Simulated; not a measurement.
# Scatterers in a linear Ag chain

Aim: how strongly do single defects scatter electrons in this chain?

Program: an electronic-structure code. Level of theory: DFT LDA, plane waves, PAW; relaxation of a chain's period, in the first sound run; inputs show where later runs differ. Results are calculated unless marked as measured.

## Step 1: Starting point

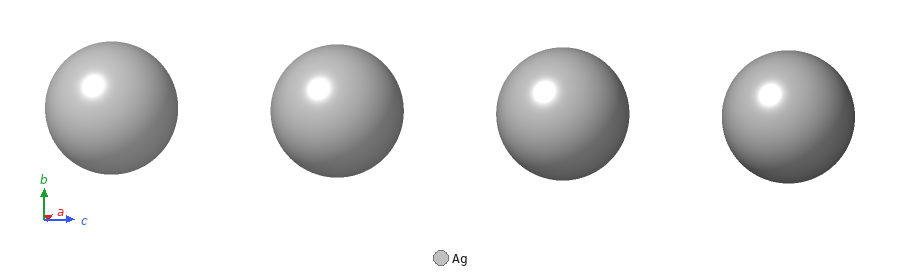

The cell as given, from the side, with the c axis across the page (silver light grey). 1×1×3 cells are drawn. Some periodic images of atoms are drawn too.

The cell holds 1 atom: 1 Ag. Cell: a = 7.500 Å, b = 7.500 Å, c = 2.697 Å, α = 90.0°, β = 90.0°, γ = 90.0°. Vacuum lies along a and b. The structure's axis is c.

## Step 2: Relaxation of atoms and period

Band widths follow the bond lengths, so the chain is relaxed first. The atoms and the third cell vector are free; the box across stays fixed as vacuum. Moments are seeded so that a magnetic state can form if it lies lower. A Fermi-Dirac smearing is set since the result may be a metal. The pressure printed is a third of the stress's trace over the whole box, vacuum included; only the stress along the axis is relaxed.

File input.yaml:

```yaml
crystal:
  lattice:
    - [7.5, 0.0, 0.0]
    - [0.0, 7.5, 0.0]
    - [0.0, 0.0, 2.697]
  atoms:
    - { symbol: Ag, position: [0.5, 0.5, 0.0], spin: 0.5 }
magnetization:
  spin_polarized: true
kpoints:
  mp_grid: { grid: [1, 1, 30] }
scf:
  occupations: { method: fermi_dirac, width: 0.05 }
hamiltonian:
  xc: lda
relax:
  cell: { fix: [a, b, alpha, beta, gamma] }
  max_steps: 60
```

Run with:

```sh
dft run input.yaml --threads 4 --pin off --max-ram 8192MiB --backend cpu --events-out ev --progress --plain --runs-dir out
```

Numbers of over 12 decimals in the logs are rounded to 6 here.

Log:

```text
Engine: dft, aarch64-unknown-linux-gnu
Pseudopotentials: kind: paw
Pseudopotential: Ag, paw, valence charge 19, recommended cutoff 420 eV (normal), Ag.paw
Functional definition: SPW92
  exchange = slater_x
  correlation = pw_c
Crystal: 1 atoms, lattice volume = 151.706 Å³
Basis set: ecut = 420 eV, 3017 PW (Γ)
Bands: 14, of which v1, the nominal top of the filled ones, is band 10 counted from 1 (9 counted from 0)
Symmetry: 16 space group operations
Space group: P4/mmm (ITA 123), of the structure as read, at distance tolerance 5.3e-5 Å
Magnetic group: BNS 123.339 (UNI 999), of the structure as read, at distance tolerance 5.3e-5 Å
k-points: 16 of 30
Non-local potential: Ag, projectors of the file, l = 0: 3, l = 1: 2, l = 2: 2, l = 3: 1
PAW form: soft (Blöchl's): semilocal exchange-correlation on the pseudo side does not see the compensation charge
PAW frozen core: Ag, regenerated for the run's functional, and the local potential with it (the file was generated under x = pbe(κ = 0.804, μ = 0.219515), c = pbe(β = 0.066725))
PAW one-centre angular grid: Ag, 590 points (default); XC on 64 Gauss nodes
Initial density: superposition of atomic densities (neutral atoms: chi_scale 0, normalization atom)
Starting moments: Σ|m| = 0.5 μB on 1 of 1 site
Initial wavefunctions: pseudopotential atomic-orbital guess
Functional: x = slater, c = lda
iter 1 solved again at ethr=7.70e-4 eV; its pass at ethr=3.10e-3 eV (dr2=1.46e-1 eV) is discarded
SCF iter   1: F=—  HF=-7456.080199 eV  |F-HF|=—  |Δ(HF+E_count)|=         —  Δρ=1.58e-2 (↑1.58e-2 ↓7.75e-3)  dr2=1.50e-1  dr2_m=1.80e-1  M=0.013 μB ∫|m|=0.036 μB  β_m=0.30  ethr=7.70e-4  ⟨swp⟩=1.0  Hψ=2907  notcnv=0
preconditioner: auto → Resta (q_TF=auto, 1.930 Å⁻¹)  ε∞=2.6  [insulator: Δε(μ)=0.206 eV  Ē_g=7.850 eV  σ=0.050 eV  W_gap=0.77  n_scr=20 (ndim 8)  ℏωp=10.0 eV  f_vac=0.721  D(μ)=0.31/eV (n_scr^D=0)  ε∞_Penn≈2.6  vacuum switching on, ρ_ref=4.5e-3 e/Å³]
spin=Collinear: Resta preconditioning applied to the charge; magnetization (m = ρ↑ − ρ↓) channel mixes plain (no charge-response kernel on spin).
SCF iter   2: F=—  HF=-7456.062843 eV  |F-HF|=—  |Δ(HF+E_count)|=   1.74e-2  Δρ=9.45e-3 (↑9.45e-3 ↓7.38e-3)  dr2=2.19e-2  dr2_m=9.35e-2  M=0.008 μB ∫|m|=0.026 μB  β_m=0.30  ethr=7.70e-4  ⟨swp⟩=2.3  Hψ=703  notcnv=0
SCF iter   3: F=—  HF=-7456.067465 eV  |F-HF|=—  |Δ(HF+E_count)|=   4.62e-3  Δρ=6.15e-3 (↑5.84e-3 ↓6.15e-3)  dr2=3.84e-3  dr2_m=4.83e-2  M=0.005 μB ∫|m|=0.019 μB  β_m=0.30  ethr=1.15e-4  ⟨swp⟩=2.2  Hψ=768  notcnv=0
SCF iter   4: F=—  HF=-7456.071369 eV  |F-HF|=—  |Δ(HF+E_count)|=   3.90e-3  Δρ=4.24e-3 (↑4.23e-3 ↓4.24e-3)  dr2=1.44e-4  dr2_m=2.49e-2  M=0.003 μB ∫|m|=0.015 μB  β_m=0.30  ethr=2.02e-5  ⟨swp⟩=2.0  Hψ=751  notcnv=0
SCF iter   5: F=—  HF=-7456.073826 eV  |F-HF|=—  |Δ(HF+E_count)|=   2.46e-3  Δρ=3.06e-3 (↑3.06e-3 ↓3.03e-3)  dr2=7.40e-5  dr2_m=1.29e-2  M=0.002 μB ∫|m|=0.011 μB  β_m=0.30  ethr=7.56e-7  ⟨swp⟩=2.0  Hψ=594  notcnv=0
SCF iter   6: F=—  HF=-7456.075083 eV  |F-HF|=—  |Δ(HF+E_count)|=   1.26e-3  Δρ=2.19e-3 (↑2.19e-3 ↓2.19e-3)  dr2=1.50e-6  dr2_m=6.67e-3  M=0.001 μB ∫|m|=0.008 μB  β_m=0.30  ethr=3.90e-7  ⟨swp⟩=2.3  Hψ=671  notcnv=0
SCF iter   7: F=—  HF=-7456.075728 eV  |F-HF|=—  |Δ(HF+E_count)|=   6.45e-4  Δρ=1.58e-3 (↑1.58e-3 ↓1.58e-3)  dr2=6.69e-7  dr2_m=3.46e-3  M=0.001 μB ∫|m|=0.006 μB  β_m=0.30  ethr=7.89e-9  ⟨swp⟩=3.2  Hψ=925  notcnv=0
Mixer restart at iter 7: flushing history
spin-set hold released at iteration 7 (site moments contracting): the magnetisation degrees of freedom join the quasi-Newton model from the next iteration; the mixer history was flushed
SCF iter   8: F=—  HF=-7456.076059 eV  |F-HF|=—  |Δ(HF+E_count)|=   3.31e-4  Δρ=1.14e-3 (↑1.14e-3 ↓1.13e-3)  dr2=3.77e-7  dr2_m=1.79e-3  M=0.001 μB ∫|m|=0.005 μB  β_m=0.65  ethr=3.52e-9  ⟨swp⟩=3.4  Hψ=949  notcnv=0
SCF iter   9: F=—  HF=-7456.076410 eV  |F-HF|=—  |Δ(HF+E_count)|=   3.51e-4  Δρ=1.37e-5 (↑1.25e-5 ↓1.37e-5)  dr2=1.87e-8  dr2_m=2.37e-7  M=-0.000 μB ∫|m|=0.000 μB  β_m=0.82  ethr=5.26e-10  ⟨swp⟩=3.0  Hψ=1909  notcnv=0
SCF iter  10: F=—  HF=-7456.076410 eV  |F-HF|=—  |Δ(HF+E_count)|=   3.97e-7  Δρ=5.37e-6 (↑5.37e-6 ↓3.09e-6)  dr2=1.07e-8  dr2_m=2.36e-8  M=-0.000 μB ∫|m|=0.000 μB  β_m=0.91  ethr=9.86e-11  ⟨swp⟩=3.6  Hψ=1268  notcnv=0
SCF iter  11: F=—  HF=-7456.076410 eV  |F-HF|=—  |Δ(HF+E_count)|=   4.53e-8  Δρ=2.91e-6 (↑2.18e-6 ↓2.91e-6)  dr2=3.23e-8  dr2_m=2.82e-10  M=-0.000 μB ∫|m|=0.000 μB  β_m=0.69  ethr=5.62e-11  ⟨swp⟩=3.5  Hψ=1256  notcnv=0
SCF iter  12: F=—  HF=-7456.076410 eV  |F-HF|=—  |Δ(HF+E_count)|=   9.74e-9  Δρ=1.55e-7 (↑1.55e-7 ↓1.01e-7)  dr2=3.80e-11  dr2_m=1.93e-11  M=-0.000 μB ∫|m|=0.000 μB  β_m=0.84  ethr=5.62e-11  ⟨swp⟩=3.4  Hψ=1213  notcnv=0
SCF iter  13: F=-7456.076410 eV  HF=-7456.076410 eV  |F-HF|=1.82e-12  |Δ(HF+E_count)|=  6.28e-11  Δρ=1.36e-8 (↑1.00e-8 ↓1.36e-8)  dr2=1.08e-12  dr2_m=8.64e-14  M=0.000 μB ∫|m|=0.000 μB  ethr=1.00e-12  ⟨swp⟩=2.0  Hψ=806  notcnv=0
WARN: the starting moments were not kept: the SCF closed with an absolute magnetisation of 8.9e-8 μB, where they sum to 0.5 μB in size (1 site). That is at most 0.1 of that sum. Measured as dr2_m measures the in/out step, that magnetisation stands 3.0e-15 eV from none, at or under the dr2_threshold of 1.0e-7 eV: it is no larger than a step whose dr2_m would equal this threshold. The system may hold no moment; this SC [...]
SCF 1 converged in 13 iterations: F = -7456.076410 eV  dr2 = 1.08e-12
  greatest PAW one-centre occupation: 1.002 electrons in one spin orbital (limit 2), on the Ag atom at site 0 (counted from 0), in its partial waves of l = 0
relax step   1: F+E_penalty+E_count = -7456.07641025 eV  Δ(F+E_penalty+E_count) = +0.000e0 eV  max|allowed force component| = 0.000e0 eV/Å  Δτ_max = 0.0000 Å  P = -0.700 GPa  Ω = 151.706 Å³  fix = [a, b, alpha, beta, gamma]  reactions: a -0.129, b -0.129 GPa  (13 SCF iters, dr2 threshold 1.00e-7 eV, accepted)
Crystal: 1 atoms, lattice volume = 146.841 Å³
Basis set: ecut = 420 eV, 2897 PW (Γ)
Initial density: handed on by an earlier stage of this run
Starting moments: Σ|m| = 0.5 μB on 1 of 1 site; this step starts from the density that it was given
Initial wavefunctions: those handed on with the density
iter 1 solved again at ethr=4.17e-6 eV; its pass at ethr=3.10e-3 eV (dr2=7.92e-4 eV) is discarded
SCF iter   1: F=—  HF=-7456.120402 eV  |F-HF|=—  |Δ(HF+E_count)|=         —  Δρ=6.81e-4 (↑6.81e-4 ↓2.96e-4)  dr2=8.58e-4  dr2_m=1.57e-4  M=0.000 μB ∫|m|=0.001 μB  β_m=0.30  ethr=4.17e-6  ⟨swp⟩=2.0  Hψ=3060  notcnv=0
[...]
SCF iter   3: F=—  HF=-7456.129035 eV  |F-HF|=—  |Δ(HF+E_count)|=   1.16e-5  Δρ=1.85e-4 (↑1.85e-4 ↓1.25e-4)  dr2=2.47e-5  dr2_m=2.03e-5  M=0.000 μB ∫|m|=0.001 μB  β_m=0.60  ethr=8.97e-7  ⟨swp⟩=2.2  Hψ=583  notcnv=0
SCF iter   4: F=—  HF=-7456.129047 eV  |F-HF|=—  |Δ(HF+E_count)|=   1.19e-5  Δρ=1.12e-5 (↑1.12e-5 ↓8.36e-6)  dr2=9.58e-7  dr2_m=4.61e-8  M=0.000 μB ∫|m|=0.000 μB  β_m=0.80  ethr=1.30e-7  ⟨swp⟩=2.2  Hψ=725  notcnv=0
iter 5 did not close the SCF: its close was put off for a magnetic moment that had not settled (scf_convergence_deferred on its scf_iter line)
SCF iter   5: F=-7456.129047 eV  HF=-7456.129047 eV  |F-HF|=8.86e-9  |Δ(HF+E_count)|=   1.91e-7  Δρ=3.12e-6 (↑2.33e-6 ↓3.12e-6)  dr2=4.12e-8  dr2_m=8.20e-10  M=-0.000 μB ∫|m|=0.000 μB  β_m=0.90  ethr=5.26e-10  ⟨swp⟩=4.0  Hψ=1361  notcnv=0
iter 6 did not close the SCF: its close was put off for a magnetic moment that had not settled (scf_convergence_deferred on its scf_iter line)
SCF iter   6: F=-7456.129047 eV  HF=-7456.129047 eV  |F-HF|=2.46e-10  |Δ(HF+E_count)|=   1.73e-8  Δρ=3.38e-7 (↑3.38e-7 ↓2.02e-7)  dr2=1.86e-10  dr2_m=4.46e-11  M=-0.000 μB ∫|m|=0.000 μB  β_m=0.95  ethr=2.17e-10  ⟨swp⟩=1.7  Hψ=1336  notcnv=0
SCF iter   7: F=-7456.129047 eV  HF=-7456.129047 eV  |F-HF|=5.46e-12  |Δ(HF+E_count)|=  2.12e-10  Δρ=3.47e-8 (↑2.51e-8 ↓3.47e-8)  dr2=1.34e-12  dr2_m=6.70e-13  M=-0.000 μB ∫|m|=0.000 μB  ethr=1.00e-12  ⟨swp⟩=1.0  Hψ=1170  notcnv=0
the starting moments were not kept: the SCF closed with an absolute magnetisation of 1.8e-7 μB, where they sum to 0.5 μB in size (1 site). That is at most 0.1 of that sum. Measured as dr2_m measures the in/out step, that magnetisation stands 1.3e-14 eV from none, at or under the dr2_threshold of 1.0e-7 eV: it is no larger than a step whose dr2_m would equal this threshold.
SCF 3 converged in 7 iterations: F = -7456.129047 eV  dr2 = 1.34e-12
relax step   3: F+E_penalty+E_count = -7456.12904711 eV  Δ(F+E_penalty+E_count) = -8.790e-3 eV  max|allowed force component| = 0.000e0 eV/Å  Δτ_max = 0.0000 Å  P = +0.107 GPa  Ω = 141.415 Å³  energy of the carried Pulay correction = +1.936e-4 eV  fix = [a, b, alpha, beta, gamma]  reactions: a -0.130, b -0.130 GPa  (7 SCF iters, dr2 threshold 1.00e-7 eV, accepted)
[...]
relax step   4: F+E_penalty+E_count = -7456.13209602 eV  Δ(F+E_penalty+E_count) = -3.049e-3 eV  max|allowed force component| = 0.000e0 eV/Å  Δτ_max = 0.0000 Å  P = -0.081 GPa  Ω = 143.102 Å³  energy of the carried Pulay correction = +1.611e-4 eV  fix = [a, b, alpha, beta, gamma]  reactions: a -0.130, b -0.130 GPa  (6 SCF iters, dr2 threshold 1.00e-7 eV, accepted)
Initial wavefunctions: pseudopotential atomic-orbital guess (no wavefunctions were taken with the density)
iter 1 solved again at ethr=2.75e-7 eV; its pass at ethr=3.10e-3 eV (dr2=5.22e-5 eV) is discarded
SCF iter   1: F=—  HF=-7456.131873 eV  |F-HF|=—  |Δ(HF+E_count)|=         —  Δρ=2.46e-5 (↑2.46e-5 ↓2.46e-5)  dr2=4.68e-7  dr2_m=5.03e-12  M=0.000 μB ∫|m|=0.000 μB  β_m=0.30  ethr=2.75e-7  ⟨swp⟩=3.0  Hψ=3546  notcnv=0
preconditioner: auto → Resta (q_TF=auto, 1.949 Å⁻¹)  ε∞=2.5  [insulator: Δε(μ)=0.358 eV  Ē_g=8.525 eV  σ=0.050 eV  W_gap=0.95  n_scr=20 (ndim 8)  ℏωp=10.3 eV  f_vac=0.732  D(μ)=0.14/eV (n_scr^D=0)  ε∞_Penn≈2.5  vacuum switching on, ρ_ref=5.3e-3 e/Å³]
spin=Collinear: Resta preconditioning applied to the charge; magnetization (m = ρ↑ − ρ↓) channel mixes plain (no charge-response kernel on spin).
SCF iter   2: F=—  HF=-7456.131881 eV  |F-HF|=—  |Δ(HF+E_count)|=   7.13e-6  Δρ=1.66e-5 (↑1.66e-5 ↓1.66e-5)  dr2=1.94e-7  dr2_m=2.82e-12  M=0.000 μB ∫|m|=0.000 μB  β_m=0.52  ethr=2.46e-9  ⟨swp⟩=2.6  Hψ=722  notcnv=0
SCF iter   3: F=—  HF=-7456.131881 eV  |F-HF|=—  |Δ(HF+E_count)|=   6.74e-8  Δρ=4.19e-6 (↑4.19e-6 ↓4.18e-6)  dr2=1.18e-8  dr2_m=3.11e-13  M=0.000 μB ∫|m|=0.000 μB  β_m=0.54  ethr=1.02e-9  ⟨swp⟩=2.0  Hψ=714  notcnv=0
SCF iter   4: F=—  HF=-7456.131881 eV  |F-HF|=—  |Δ(HF+E_count)|=   5.61e-9  Δρ=3.85e-7 (↑3.84e-7 ↓3.85e-7)  dr2=1.62e-10  dr2_m=1.56e-14  M=0.000 μB ∫|m|=0.000 μB  β_m=0.74  ethr=6.19e-11  ⟨swp⟩=2.0  Hψ=736  notcnv=0
SCF iter   5: F=-7456.131881 eV  HF=-7456.131881 eV  |F-HF|=1.82e-12  |Δ(HF+E_count)|=  6.73e-11  Δρ=2.03e-8 (↑1.97e-8 ↓2.03e-8)  dr2=6.55e-13  dr2_m=4.99e-16  M=0.000 μB ∫|m|=0.000 μB  ethr=1.00e-12  ⟨swp⟩=3.6  Hψ=1885  notcnv=0
the starting moments were not kept: the SCF closed with an absolute magnetisation of 5.7e-9 μB, where they sum to 0.5 μB in size (1 site). That is at most 0.1 of that sum. Measured as dr2_m measures the in/out step, that magnetisation stands 1.4e-17 eV from none, at or under the dr2_threshold of 1.0e-11 eV: it is no larger than a step whose dr2_m would equal this threshold.
SCF 5 converged in 5 iterations: F = -7456.131881 eV  dr2 = 6.55e-13
relax step   5: F+E_penalty+E_count = -7456.13188061 eV  Δ(F+E_penalty+E_count) = +2.154e-4 eV  max|allowed force component| = 0.000e0 eV/Å  Δτ_max = 0.0000 Å  P = -0.080 GPa  Ω = 143.102 Å³  fix = [a, b, alpha, beta, gamma]  reactions: a -0.130, b -0.130 GPa  stress off target by 1.86e-2 GPa on what of the cell is left free  SCF on the basis re-selected at this cell (its energy is not comparable with the rows above)  (5 SCF iters)
basis re-selected at this cell: Δ(F+E_penalty+E_count) = +2.154e-4 eV, ΔP = +0.001 GPa vs the last step (what re-selecting the basis moved, of the pressure what is left beyond the Pulay correction that the steps carried, after the strain that the cell walked since its last selection, with what the two solves' SCF thresholds leave and, on support functions, any second-order correction that the steps lacked; it is no measure of the basis error at this ecutwfc). The dense FFT grid was sized anew with the basis: this SCF ran on 54×54×18 points, the steps before it on 54×54×20, so part of this shift can come from that change (see relax.cell in the input reference). [rest of the remark cut]
SCF converged after 5 iterations
Magnetization: 0.0000 μB (9.5000 up, 9.5000 down)
Absolute magnetization: 0.0000 μB (∫|ρ↑−ρ↓|, with the PAW one-centre terms)
Spin contamination: 0.0000 ħ² per cell (⟨S²⟩ above its minimum at these occupations)
Per-site moments (μB) at R_I (Å): [(-1.1593683715379085e-9, 1.049414)]
Free energy (F): -7456.131881 eV
Harris-Foulkes:  -7456.131881 eV  (|F-HF|=1.82e-12)
Internal energy: -7456.130209 eV  (E = F + TS)
E sigma→0 (E₀):  -7456.131045 eV
Entropy (-TS):   -0.001671 eV (-1.671 meV/atom)
Fermi energy:    -2.930117 eV
--- Per-component energies (eV) ---
  E_band       = -587.114921
  E_kinetic    = 528.867679
  E_local      = -6273.860220  (includes V_loc(G=0)·N_el)
  E_nonlocal   = 88.576508
  E_hartree    = 2859.163376
  E_xc         = -181.036814
  E_vxc        = -231.151123  (∫ρ·V_xc dr)
  E_paw        = -3772.982172  (= ΣΔE_a)
  E_vpaw       = -417.874811  (= ΣTr[D̂ρ^β])
  E_aug_tail   = 0.000256  (compensation charges beyond the density's cutoff)
  E_ewald      = -705.583630
  E_core_change = 0.724807  (= ΣΔE_core)
  E_smearing   = -0.001671  (= −TS)
  E_closure    = -0.000000  (closes the sum)
  Σ components = -7456.131881   (vs F -7456.131881, Δ=0.00e0)
--- Forces (eV/Å), atoms counted from 1 ---
  atom   1  Ag    -0.00000000    -0.00000000     0.00000000
  max |Σ_I F_I| component: 5.05e-29 eV/Å
--- Stress (GPa, compression-positive) ---
       -0.129554      -0.000000       0.000000
       -0.000000      -0.129554      -0.000000
        0.000000      -0.000000       0.018643
  P = ⅓ Tr σ = -0.0802 GPa (-0.802 kbar)
--- Relaxed structure (4 steps of the walk, 4 accepted, 1 SCFs on fresh bases) ---
  F+E_penalty+E_count = -7456.13188061 eV   max|allowed force component| = 0.000e0 eV/Å   (the final SCF, on the basis selected at the relaxed cell)
  cell:  # Å, volume = 143.1020 Å³
    - [7.5, 0, 0]
    - [0, 7.5, 0]
    - [0, 0, 2.544035]
  atoms:
    - { symbol: Ag, position: [0.5, 0.5, 0.0] }
```

Run time: 5.4 s. Hardware: 4 threads of Arm Neoverse V2, shared host; peak memory 0.36 GiB.

The steps of the relaxation:

| step | energy less that of the first step (eV) | largest force component (eV/Å) | pressure (GPa) | volume (Å³) |
| --- | --- | --- | --- | --- |
| 1 | 0.0000 | 0.0000 | -0.70 | 151.71 |
| 2 | -0.0438 | 0.0000 | -0.41 | 146.84 |
| 3 | -0.0526 | 0.0000 | 0.11 | 141.41 |
| 4 | -0.0557 | 0.0000 | -0.08 | 143.10 |
| 5* | -0.0555 | 0.0000 | -0.08 | 143.10 |

Relaxation steps marked * repeat the geometry before them on a plane-wave basis chosen anew for their cell, so energy and pressure can jump there.

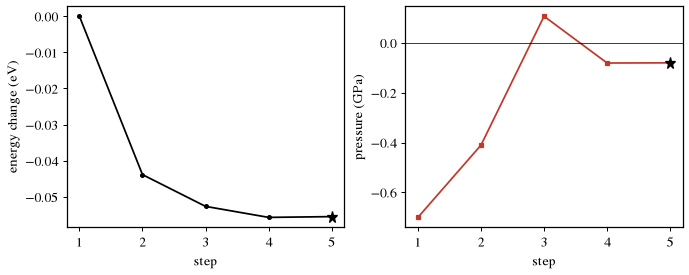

Energy and pressure along the relaxation. Stars mark steps on a basis chosen anew.

| cell as run | before | after | change |
| --- | --- | --- | --- |
| c (Å) | 2.697 | 2.544 | -5.7 % |

The relaxed structure:

```cif
data_structure
_symmetry_space_group_name_H-M 'P 1'
_symmetry_Int_Tables_number 1
_cell_length_a 7.5000
_cell_length_b 7.5000
_cell_length_c 2.5440
_cell_angle_alpha 90.000
_cell_angle_beta 90.000
_cell_angle_gamma 90.000
_cell_volume 143.10
loop_
_atom_site_label
_atom_site_type_symbol
_atom_site_fract_x
_atom_site_fract_y
_atom_site_fract_z
_atom_site_occupancy
Ag1 Ag 0.50000 0.50000 0.00000 1
```

Numbers from this step:

- energy at zero smearing: -7456.1310 eV
- cell length along the wire: 2.544 Å

The cell's length comes to 2.544 Å with no moment.

[end of part 1 of 5]

[Logs are printed without paths, hosts, clocks, repeated set-up lines and the standing remarks that a program may print on its own settings, such as how far it seeks lower states.]

[Hosts, paths, dates, database ids (printed as entryN), source tags and the programs' standing remarks are cut or masked in the printed files.]
